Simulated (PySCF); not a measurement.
# C2H6Al2Cl2: a changed input and its effect

System: C2H6Al2Cl2.
Method of run A: TDA PBE0/MINI, vertical, IEF-PCM benzene (non-equilibrium linear response), core orbitals frozen in the response (PySCF 2.14.0).

The geometry comes from this level: GFN2-xTB. Text and figures count atoms from 1; the logs count them from 0 in places.

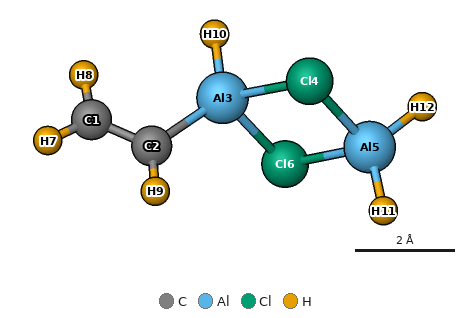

Figure 1. The structure (ball-and-stick view, seen at a tilt; atoms are numbered from 1 in the order of the input). Sticks mark near contacts.

The input, run A:
```
{"job": {"kind": "uv", "xc": "PBE0", "basis": "MINI", "solvent": "benzene", "nstates": 6, "ntriplets": 2, "tda": true, "grid": 1}, "charge": 0, "multiplicity": 1}
C     -2.724436    -0.666498     0.010913
C     -1.414451    -0.910770    -0.070005
Al    -0.240565     0.624757     0.301715
Cl     1.365185     0.122410     1.746623
Al     2.890308     0.358343     0.204074
Cl     1.335473     0.867259    -1.239810
H     -3.491524    -1.408585    -0.166373
H     -3.087438     0.320548     0.265139
H     -1.133904    -1.933586    -0.332398
H     -0.694058     2.048757     0.662504
H      3.456357    -1.031594    -0.148980
H      3.740249     1.608273     0.505290
```

The first line tells a small driver script what to run in PySCF; the rest is the geometry in Å.

Command:
```bash
OMP_NUM_THREADS=1 python <driver script> task.json out
```

Hardware: 1 CPU thread, shared host.

Output (run A):
```
final grid: 50528 points
cycle   1  E = -1476.6208242301  dE = -1.214e-01  |g| = 2.371e-01  |ddm| = 4.961e+00
cycle   2  E = -1476.6383222392  dE = -1.750e-02  |g| = 1.890e-01  |ddm| = 1.069e+00
cycle   3  E = -1476.6492572829  dE = -1.094e-02  |g| = 7.615e-02  |ddm| = 4.236e-01
cycle   4  E = -1476.6512019925  dE = -1.945e-03  |g| = 9.968e-03  |ddm| = 1.239e-01
cycle   5  E = -1476.6512377869  dE = -3.579e-05  |g| = 1.313e-03  |ddm| = 2.060e-02
cycle   6  E = -1476.6512385908  dE = -8.039e-07  |g| = 1.844e-04  |ddm| = 4.062e-03
cycle   7  E = -1476.6512386102  dE = -1.941e-08  |g| = 1.468e-05  |ddm| = 6.909e-04
cycle   8  E = -1476.6512386103  dE = -1.364e-10  |g| = 1.540e-06  |ddm| = 6.041e-05
converged SCF energy = -1476.6512386103

Static polarisability (au): isotropic 67.269, principal 49.080 50.239 102.488

Singlet excitations
state   eV       nm        f      main configurations
  1   6.2569    198.2   0.00003   H->L 0.88, H-2->L 0.09
  2   6.9085    179.5   0.00182   H-2->L 0.69, H->L+1 0.15, H->L 0.08
  3   7.4325    166.8   0.00630   H-3->L 0.90
  4   7.5044    165.2   0.28241   H-1->L 0.80, H-1->L+1 0.14
  5   7.6978    161.1   0.00061   H->L+1 0.82, H-2->L 0.14
  6   7.9591    155.8   0.01799   H-4->L 0.47, H->L+2 0.45

Triplet excitations (Tamm-Dancoff, eV): 4.5749 5.8629
```

The input of run B differs as follows (lines with − go, lines with + come):
```diff
-"basis": "MINI"
-"solvent": "benzene"
+"basis": "6-31G"
```

Predict how the results change.

The total energies belong to different models, so their difference says nothing on which is more stable or more accurate. The HOMO goes from −9.49 to −8.15 eV. The LUMO goes from −2.03 to −0.96 eV. The dipole moment goes from 1.06 to 1.25 D. The lowest excitation goes from 6.26 to 6.09 eV. The strongest computed line goes from 7.50 to 6.67 eV (the strongest in each run, whichever transition that is). The SCF takes 9 iterations against 8. The basis functions go from 52 to 82.

Output (run B):
```
final grid: 50528 points
cycle   1  E = -1484.3293726357  dE =  6.237e-01  |g| = 3.677e-01  |ddm| = 3.120e+00
cycle   2  E = -1484.3393747696  dE = -1.000e-02  |g| = 3.447e-01  |ddm| = 1.006e+00
cycle   3  E = -1484.3757069164  dE = -3.633e-02  |g| = 5.728e-02  |ddm| = 4.688e-01
cycle   4  E = -1484.3765349907  dE = -8.281e-04  |g| = 2.620e-02  |ddm| = 8.746e-02
cycle   5  E = -1484.3767181396  dE = -1.831e-04  |g| = 6.167e-03  |ddm| = 2.806e-02
cycle   6  E = -1484.3767291210  dE = -1.098e-05  |g| = 1.104e-03  |ddm| = 7.693e-03
cycle   7  E = -1484.3767295292  dE = -4.082e-07  |g| = 1.432e-04  |ddm| = 2.076e-03
cycle   8  E = -1484.3767295371  dE = -7.885e-09  |g| = 2.010e-05  |ddm| = 3.004e-04
cycle   9  E = -1484.3767295372  dE = -1.419e-10  |g| = 3.083e-06  |ddm| = 4.113e-05
converged SCF energy = -1484.3767295372

Static polarisability (au): isotropic 77.763, principal 58.060 69.277 105.954

Singlet excitations
state   eV       nm        f      main configurations
  1   6.0854    203.7   0.00084   H-1->L 0.92
  2   6.6693    185.9   0.17361   H->L 0.88
  3   6.7022    185.0   0.00176   H-2->L 0.80, H-1->L+1 0.14
  4   7.4032    167.5   0.00009   H-3->L 0.76, H->L+3 0.18
  5   7.4080    167.4   0.00217   H-1->L+1 0.70, H-2->L 0.15
  6   7.4702    166.0   0.01600   H->L+3 0.71, H-3->L 0.19

Triplet excitations (Tamm-Dancoff, eV): 4.3150 5.6271
```

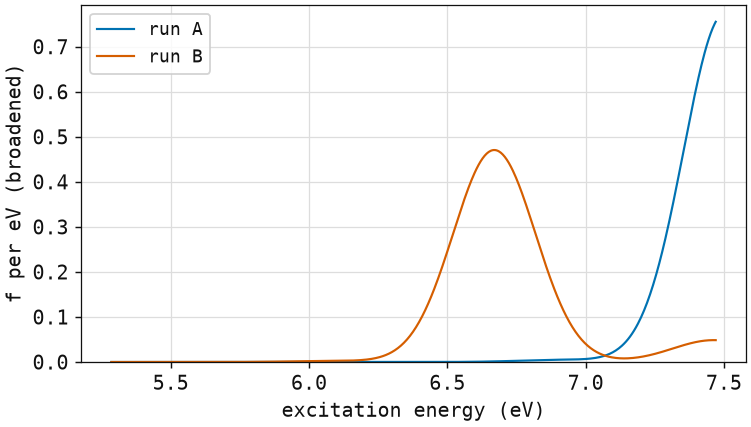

Figure 2. Absorption of the two runs from their computed states, each broadened by a Gaussian of 0.35 eV full width; the range ends where the shorter list of states ends.

The two runs side by side:

| quantity | run A | run B |
| --- | --- | --- |
| outcome | converged | converged |
| total energy (hartree) | −1476.651239 | −1484.376730 |
| HOMO (eV) | −9.49 | −8.15 |
| LUMO (eV) | −2.03 | −0.96 |
| dipole moment (D) | 1.06 | 1.25 |
| lowest excitation (eV) | 6.26 | 6.09 |
| SCF iterations | 8 | 9 |
| strongest computed line (eV) | 7.50 | 6.67 |
| basis functions | 52 | 82 |
| wall time (shared host) | 4.7 s | 6 s |

Hardware for the timed runs behind this: one thread of AMD EPYC 7R43. The machines were shared with other jobs.
